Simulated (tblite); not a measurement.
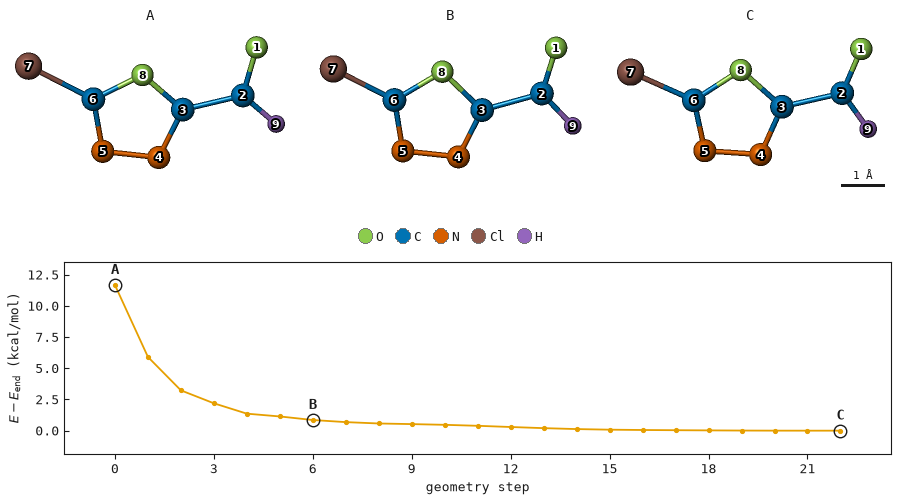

Frames of a relaxation of C3HClN2O2, marked on the history of the run. The picture is a ball-and-stick view, seen at a tilt.

Level of theory: GFN2-xTB geometry optimisation, gas phase (tblite). 

What happens along the run?

Answer. The atom that moves furthest after the best rigid fit is H9 (0.23 Å). Largest moves by element: H 0.23 Å, Cl 0.16 Å, O 0.13 Å, N 0.08 Å, C 0.08 Å. Among the contacts that change: C6–Cl7 1.759 → 1.669 Å, C3–O8 1.305 → 1.358 Å, O1–C2 1.250 → 1.198 Å, N5–C6 1.343 → 1.303 Å. Among the angles between lasting bonds that change: C3–C2–H9 123.6° → 111.1°, C3–O8–C6 110.2° → 102.3°, O1–C2–H9 117.5° → 123.9°. Over 22 geometry steps the energy falls by 11.7 kcal/mol. Cost: 0.34 s on 1 thread of Intel(R) Xeon(R) Processor @ 2.50GHz, on a shared host. From step 0 to 6: Cl7 moves most (0.13 Å), energy −10.8 kcal/mol. From step 6 to 22: H9 moves most (0.13 Å), energy −0.85 kcal/mol.

```
step  E − E(0), kcal/mol
   0                0.00
   1               -5.76
   2               -8.44
   3               -9.48
   4              -10.31
   5              -10.53
   6              -10.82
   7              -10.99
   8              -11.10
   9              -11.15
  10              -11.20
  11              -11.28
  12              -11.38
  13              -11.47
  14              -11.55
  15              -11.59
  16              -11.62
  17              -11.64
  18              -11.65
  19              -11.66
  20              -11.67
  21              -11.67
  22              -11.67
```
